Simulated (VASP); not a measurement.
Core levels calculation, with input and output: Ru₄SiO₃ (part 1 of 3)

System: Ru₄SiO₃ (interface cell, 32 atoms in the cell).
Method: Kohn-Sham DFT of a periodic cell, PBE, VASP PAW PBE potentials, recommended, no spin polarisation (VASP 6.6.1).

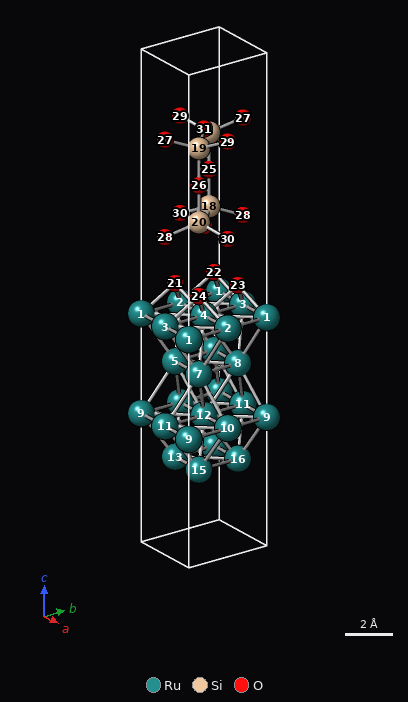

The structure as given in the input (ball-and-stick view of the cell of the calculation, with the vacuum cut short, seen slightly off an axis; atoms are numbered from 1 in the order of the input).

Results in brief

```tsv
quantity	value
outcome	converged
electrons treated	312
free energy	−261.9634 eV
Fermi energy of the self-consistent step	2.290 eV
gap on the k-point mesh	none (metallic)
largest force (length of the vector)	0.682 eV/Å
hardware	1 thread of Intel Xeon (Granite Rapids), 64 GiB of memory available, shared host
wall time	17 min
peak memory	0.65 GiB
```

INCAR
```
SYSTEM = SiRu4O3
ALGO     = Normal         ! electronic algorithm
DIPOL    = 0.5 0.5 0.287
EDIFF    = 1E-6           ! SCF threshold, eV
ENCUT    = 400            ! plane-wave cutoff, eV
GGA      = PE             ! functional
ICORELEVEL= 1            
IDIPOL   = 3            
ISIF     = 2              ! what is computed and relaxed
ISMEAR   = 0              ! smearing method
LASPH    = .True.         ! aspherical terms in the spheres
LCHARG   = .False.        ! write CHGCAR
LDIPOL   = .True.       
LREAL    = .False.        ! projectors in reciprocal space
LWAVE    = .False.        ! write WAVECAR
NELM     = 60             ! most SCF steps
PREC     = Accurate       ! precision mode
SIGMA    = 0.1            ! smearing width, eV
```

KPOINTS
```
k-points
0
Gamma
  3 3 1
  0 0 0
```

POSCAR
```
SiRu4O3
1.0
    5.4200000000      0.0000000000      0.0000000000
   -2.7100000000      4.6938580000      0.0000000000
    0.0000000000      0.0000000000     28.5980000000
Ru Si O
16 4 12
Direct
    0.0000000000      0.0000000000      0.2590798800
    0.0000220700      0.5000110000      0.2591075500
    0.4999890000      0.9999779200      0.2591075500
    0.4999890000      0.5000110000      0.2591075500
    0.1666810000      0.3333620000      0.1813136900
    0.1666810000      0.8333190000      0.1813136900
    0.6666670000      0.3333330000      0.1813266000
    0.6666380000      0.8333190000      0.1813136900
    0.0000000000      0.0000000000      0.1062161200
    0.9999977500      0.4999990000      0.1062105900
    0.5000010000      0.0000022500      0.1062105900
    0.5000010000      0.4999990000      0.1062105900
    0.1666890000      0.3333770000      0.0349674800
    0.1666890000      0.8333110000      0.0349674800
    0.6666670000      0.3333330000      0.0349674800
    0.6666230000      0.8333110000      0.0349674800
    0.3333330000      0.6666670000      0.5274209200
    0.3333330000      0.6666670000      0.4140719100
    0.6666670000      0.3333330000      0.5273471500
    0.6666670000      0.3333330000      0.4139335900
    0.1666200000      0.3332410000      0.3009958400
    0.1666200000      0.8333800000      0.3009958400
    0.6667590000      0.8333800000      0.3009958400
    0.6666670000      0.3333330000      0.3010327200
    0.3333330000      0.6666670000      0.4707399600
    0.6666670000      0.3333330000      0.4706551200
    0.5000270000      0.0000549200      0.5454336400
    0.4999260000      0.9998513600      0.3961292700
    0.9999450800      0.4999730000      0.5454336400
    0.0001486400      0.5000740000      0.3961292700
    0.5000270000      0.4999730000      0.5454336400
    0.4999260000      0.5000740000      0.3961292700
```

Run as:
```bash
cat potpaw_PBE.64/Ru_pv/POTCAR potpaw_PBE.64/Si/POTCAR potpaw_PBE.64/O/POTCAR > POTCAR
mpirun -np 1 vasp_std > vasp.out
```

OSZICAR
```
N       E                     dE             d eps       ncg     rms          rms(c)
DAV:   1     0.290319239544E+04    0.29032E+04   -0.16691E+05  1402   0.132E+03
DAV:   2    -0.859970494310E+02   -0.29892E+04   -0.28406E+04  1252   0.416E+02
DAV:   3    -0.285699188757E+03   -0.19970E+03   -0.19552E+03  1300   0.102E+02
DAV:   4    -0.292245049151E+03   -0.65459E+01   -0.65084E+01  1324   0.170E+01
DAV:   5    -0.292487764396E+03   -0.24272E+00   -0.24245E+00  1540   0.285E+00    0.700E+01
DAV:   6    -0.304724236429E+03   -0.12236E+02   -0.16205E+02  1254   0.570E+01    0.105E+02
DAV:   7    -0.279298018909E+03    0.25426E+02   -0.60130E+01  1342   0.322E+01    0.389E+01
DAV:   8    -0.565814225081E+03   -0.28652E+03   -0.76155E+02  1570   0.989E+01    0.131E+02
DAV:   9    -0.305285100533E+03    0.26053E+03   -0.28988E+02  1342   0.317E+01    0.620E+01
DAV:  10    -0.273854673717E+03    0.31430E+02   -0.86545E+01  1372   0.228E+01    0.289E+01
DAV:  11    -0.264608337826E+03    0.92463E+01   -0.32510E+01  1260   0.189E+01    0.149E+01
DAV:  12    -0.263695477537E+03    0.91286E+00   -0.10838E+01  1316   0.125E+01    0.139E+01
DAV:  13    -0.263475532676E+03    0.21994E+00   -0.39732E+00  1252   0.720E+00    0.135E+01
DAV:  14    -0.262694818928E+03    0.78071E+00   -0.13166E+00  1241   0.504E+00    0.877E+00
DAV:  15    -0.262510212531E+03    0.18461E+00   -0.13010E+00  1260   0.431E+00    0.673E+00
DAV:  16    -0.262416212174E+03    0.94000E-01   -0.92120E+00  1446   0.462E+00    0.623E+00
DAV:  17    -0.262177278856E+03    0.23893E+00   -0.23728E-01  1308   0.193E+00    0.410E+00
DAV:  18    -0.262073123167E+03    0.10416E+00   -0.19458E-01  1212   0.163E+00    0.313E+00
DAV:  19    -0.262020069001E+03    0.53054E-01   -0.59967E-02  1225   0.122E+00    0.248E+00
DAV:  20    -0.262002095455E+03    0.17974E-01   -0.17165E-02  1257   0.687E-01    0.207E+00
DAV:  21    -0.262001004399E+03    0.10911E-02   -0.15029E-02  1249   0.742E-01    0.192E+00
DAV:  22    -0.261995742581E+03    0.52618E-02   -0.12279E-02  1292   0.719E-01    0.165E+00
DAV:  23    -0.261987836218E+03    0.79064E-02   -0.73857E-03  1332   0.421E-01    0.139E+00
DAV:  24    -0.261980599428E+03    0.72368E-02   -0.39887E-03  1332   0.332E-01    0.112E+00
DAV:  25    -0.261971136925E+03    0.94625E-02   -0.48232E-03  1385   0.426E-01    0.649E-01
DAV:  26    -0.261968637144E+03    0.24998E-02   -0.54342E-03  1244   0.246E-01    0.407E-01
DAV:  27    -0.261968139435E+03    0.49771E-03   -0.76978E-04  1220   0.968E-02    0.336E-01
DAV:  28    -0.261967718907E+03    0.42053E-03   -0.10143E-04  1356   0.506E-02    0.306E-01
DAV:  29    -0.261966072096E+03    0.16468E-02   -0.68903E-04  1513   0.156E-01    0.178E-01
DAV:  30    -0.261965654129E+03    0.41797E-03   -0.39854E-04  1244   0.651E-02    0.167E-01
DAV:  31    -0.261965691052E+03   -0.36923E-04   -0.14062E-04  1065   0.195E-02    0.167E-01
DAV:  32    -0.261965675494E+03    0.15558E-04   -0.34749E-06   972   0.338E-03    0.167E-01
DAV:  33    -0.261965741973E+03   -0.66479E-04   -0.27201E-06  1020   0.106E-02    0.164E-01
DAV:  34    -0.261965232178E+03    0.50980E-03   -0.80085E-05  1332   0.619E-02    0.148E-01
DAV:  35    -0.261963317170E+03    0.19150E-02   -0.23763E-03  1428   0.325E-01    0.205E-01
DAV:  36    -0.261963391199E+03   -0.74029E-04   -0.14218E-03  1148   0.563E-02    0.205E-01
DAV:  37    -0.261963393444E+03   -0.22452E-05   -0.64620E-05  1148   0.128E-02    0.209E-01
DAV:  38    -0.261963398566E+03   -0.51215E-05   -0.91202E-06  1108   0.989E-03    0.193E-01
DAV:  39    -0.261963397981E+03    0.58508E-06   -0.26696E-06   804   0.359E-03
   1 F= -.26196340E+03 E0= -.26193981E+03  d E =-.471804E-01
```

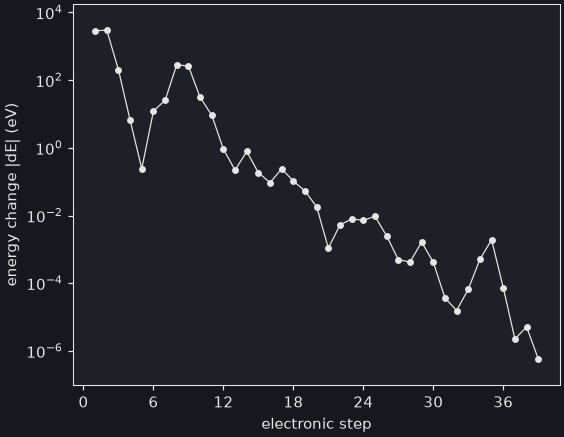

Convergence of the self-consistent field: energy change |dE| against the electronic step. It takes 39 electronic steps. The density is held fixed in the first few steps, and dE rises again when its update begins.

Parts of OUTCAR
```
SYSTEM = SiRu4O3
   EDIFF = 1E-6
   ENCUT = 400
   GGA = PE
   ISIF = 2
   ISMEAR = 0
   LASPH = .True.
   LREAL = .False.
   NELM = 60
   PREC = Accurate

 ion  position               nearest neighbor table
   1  0.000  0.000  0.259-  22 1.97  23 1.97  21 1.97   3 2.71   2 2.71   4 2.71   4 2.71   3 2.71
                             2 2.71   6 2.72   8 2.72   5 2.72
   2  0.000  0.500  0.259-  21 1.97  22 1.97  24 1.97   4 2.71   3 2.71   1 2.71   1 2.71   4 2.71
                             3 2.71   7 2.72   5 2.72   6 2.72
   3  0.500  1.000  0.259-  23 1.97  22 1.97  24 1.97   4 2.71   2 2.71   1 2.71   1 2.71   2 2.71
                             4 2.71   7 2.72   8 2.72   6 2.72
   4  0.500  0.500  0.259-  21 1.97  23 1.97  24 1.97   2 2.71   3 2.71   1 2.71   1 2.71   2 2.71
                             3 2.71   7 2.72   5 2.72   8 2.72
   5  0.167  0.333  0.181-   9 2.66  12 2.66  10 2.66   8 2.71   6 2.71   7 2.71   7 2.71   6 2.71
                             8 2.71   1 2.72   2 2.72   4 2.72
   6  0.167  0.833  0.181-   9 2.66  11 2.66  10 2.66   8 2.71   5 2.71   7 2.71   7 2.71   8 2.71
                             5 2.71   1 2.72   3 2.72   2 2.72
   7  0.667  0.333  0.181-  10 2.66  11 2.66  12 2.66   5 2.71   8 2.71   6 2.71   6 2.71   5 2.71
                             8 2.71   2 2.72   3 2.72   4 2.72
   8  0.667  0.833  0.181-   9 2.66  12 2.66  11 2.66   6 2.71   5 2.71   7 2.71   7 2.71   6 2.71
                             5 2.71   1 2.72   3 2.72   4 2.72
   9  0.000  0.000  0.106-  16 2.57  13 2.57  14 2.57   6 2.66   8 2.66   5 2.66  11 2.71  10 2.71
                            12 2.71  12 2.71  11 2.71  10 2.71
  10  1.000  0.500  0.106-  14 2.57  13 2.57  15 2.57   6 2.66   5 2.66   7 2.66  12 2.71  11 2.71
                             9 2.71   9 2.71  12 2.71  11 2.71
  11  0.500  0.000  0.106-  14 2.57  16 2.57  15 2.57   6 2.66   8 2.66   7 2.66  12 2.71  10 2.71
                             9 2.71   9 2.71  12 2.71  10 2.71
  12  0.500  0.500  0.106-  13 2.57  16 2.57  15 2.57   5 2.66   8 2.66   7 2.66  10 2.71  11 2.71
                             9 2.71   9 2.71  10 2.71  11 2.71
  13  0.167  0.333  0.035-  12 2.57  10 2.57   9 2.57  14 2.71  16 2.71  15 2.71  15 2.71  14 2.71
                            16 2.71
  14  0.167  0.833  0.035-  11 2.57  10 2.57   9 2.57  16 2.71  13 2.71  15 2.71  15 2.71  16 2.71
                            13 2.71
  15  0.667  0.333  0.035-  10 2.57  11 2.57  12 2.57  13 2.71  13 2.71  16 2.71  14 2.71  14 2.71
                            16 2.71
  16  0.667  0.833  0.035-  12 2.57  11 2.57   9 2.57  14 2.71  13 2.71  15 2.71  15 2.71  14 2.71
                            13 2.71
  17  0.333  0.667  0.527-  25 1.62  29 1.65  27 1.65  31 1.65  19 3.13  19 3.13  19 3.13
  18  0.333  0.667  0.414-  25 1.62  30 1.65  28 1.65  32 1.65  20 3.13  20 3.13  20 3.13
  19  0.667  0.333  0.527-  26 1.62  29 1.65  27 1.65  31 1.65  17 3.13  17 3.13  17 3.13
  20  0.667  0.333  0.414-  26 1.62  30 1.65  28 1.65  32 1.65  18 3.13  18 3.13  18 3.13
  21  0.167  0.333  0.301-   2 1.97   4 1.97   1 1.97
  22  0.167  0.833  0.301-   3 1.97   2 1.97   1 1.97
  23  0.667  0.833  0.301-   3 1.97   4 1.97   1 1.97
  24  0.667  0.333  0.301-   2 1.97   3 1.97   4 1.97
  25  0.333  0.667  0.471-  18 1.62  17 1.62
  26  0.667  0.333  0.471-  19 1.62  20 1.62
  27  0.500  0.000  0.545-  17 1.65  19 1.65
  28  0.500  1.000  0.396-  18 1.65  20 1.65
  29  1.000  0.500  0.545-  17 1.65  19 1.65
  30  0.000  0.500  0.396-  18 1.65  20 1.65
  31  0.500  0.500  0.545-  17 1.65  19 1.65
  32  0.500  0.500  0.396-  18 1.65  20 1.65

  LATTYP: Found a hexagonal cell.
 ALAT       =     5.4200000000
 C/A-ratio  =     5.2763837638

  Lattice vectors:

 A1 = (   5.4200000000,   0.0000000000,   0.0000000000)
 A2 = (  -2.7100000000,   4.6938580000,   0.0000000000)
 A3 = (   0.0000000000,   0.0000000000,  28.5980000000)

Analysis of symmetry for initial positions (statically):
=====================================================================
 Subroutine PRICEL returns:
 Original cell was already a primitive cell.

 Routine SETGRP: Setting up the symmetry group for a
 hexagonal supercell.

 Subroutine GETGRP returns: Found  6 space group operations
 (whereof  6 operations were pure point group operations)
 out of a pool of 24 trial point group operations.

The static configuration has the point symmetry C_3v.

Analysis of symmetry for dynamics (positions and initial velocities):
=====================================================================
 Subroutine PRICEL returns:
 Original cell was already a primitive cell.

 Routine SETGRP: Setting up the symmetry group for a
 hexagonal supercell.

 Subroutine GETGRP returns: Found  6 space group operations
 (whereof  6 operations were pure point group operations)
 out of a pool of 24 trial point group operations.

The dynamic configuration has the point symmetry C_3v.

 Subroutine INISYM returns: Found  6 space group operations
 (whereof  6 operations are pure point group operations),
 and found     1 'primitive' translations

----------------------------------------------------------------------------------------

                                     Primitive cell

  volume of cell :     727.5534

  direct lattice vectors                    reciprocal lattice vectors
     5.420000000  0.000000000  0.000000000     0.184501845  0.106522183  0.000000000
    -2.710000000  4.693858000  0.000000000     0.000000000  0.213044366  0.000000000
     0.000000000  0.000000000 28.598000000     0.000000000  0.000000000  0.034967480

  length of vectors
     5.420000000  5.420000270 28.598000000     0.213044376  0.213044366  0.034967480

  position of ions in fractional coordinates (direct lattice)
     0.000000000  0.000000000  0.259079880
     0.000022070  0.500011000  0.259107550
     0.499989000  0.999977920  0.259107550
     0.499989000  0.500011000  0.259107550
     0.166681000  0.333362000  0.181313690
     0.166681000  0.833319000  0.181313690
     0.666667000  0.333333000  0.181326600
     0.666638000  0.833319000  0.181313690
     0.000000000  0.000000000  0.106216120
     0.999997750  0.499999000  0.106210590
     0.500001000  0.000002250  0.106210590
     0.500001000  0.499999000  0.106210590
     0.166689000  0.333377000  0.034967480
     0.166689000  0.833311000  0.034967480
     0.666667000  0.333333000  0.034967480
     0.666623000  0.833311000  0.034967480
     0.333333000  0.666667000  0.527420920
     0.333333000  0.666667000  0.414071910
     0.666667000  0.333333000  0.527347150
     0.666667000  0.333333000  0.413933590
     0.166620000  0.333241000  0.300995840
     0.166620000  0.833380000  0.300995840
     0.666759000  0.833380000  0.300995840
     0.666667000  0.333333000  0.301032720
     0.333333000  0.666667000  0.470739960
     0.666667000  0.333333000  0.470655120
     0.500027000  0.000054920  0.545433640
     0.499926000  0.999851360  0.396129270
     0.999945080  0.499973000  0.545433640
     0.000148640  0.500074000  0.396129270
     0.500027000  0.499973000  0.545433640
     0.499926000  0.500074000  0.396129270

  ion indices of the primitive-cell ions
   primitive index   ion index
                 1           1
                 2           2
                 3           3
                 4           4
                 5           5
                 6           6
                 7           7
                 8           8
                 9           9
                10          10
                11          11
                12          12
                13          13
                14          14
                15          15
                16          16
                17          17
                18          18
                19          19
                20          20
                21          21
                22          22
                23          23
                24          24
                25          25
                26          26
                27          27
                28          28
                29          29
                30          30
                31          31
                32          32

----------------------------------------------------------------------------------------

 KPOINTS: k-points

Automatic generation of k-mesh.
 Grid dimensions read from file:
 generate k-points for:    3    3    1

 Generating k-lattice:

  Cartesian coordinates                     Fractional coordinates (reciprocal lattice)
     0.061500615  0.035507394  0.000000000     0.333333333  0.000000000  0.000000000
     0.000000000  0.071014789  0.000000000     0.000000000  0.333333333  0.000000000
     0.000000000  0.000000000  0.034967480     0.000000000  0.000000000  1.000000000

  Length of vectors
     0.071014792  0.071014789  0.034967480

  Shift w.r.t. Gamma in fractional coordinates (k-lattice)
     0.000000000  0.000000000  0.000000000

 Subroutine IBZKPT returns following result:
 ===========================================

 Found      3 irreducible k-points:

 Following reciprocal coordinates:
            Coordinates               Weight
  0.000000  0.000000  0.000000      1.000000
  0.333333  0.000000  0.000000      6.000000
  0.333333  0.333333  0.000000      2.000000
```
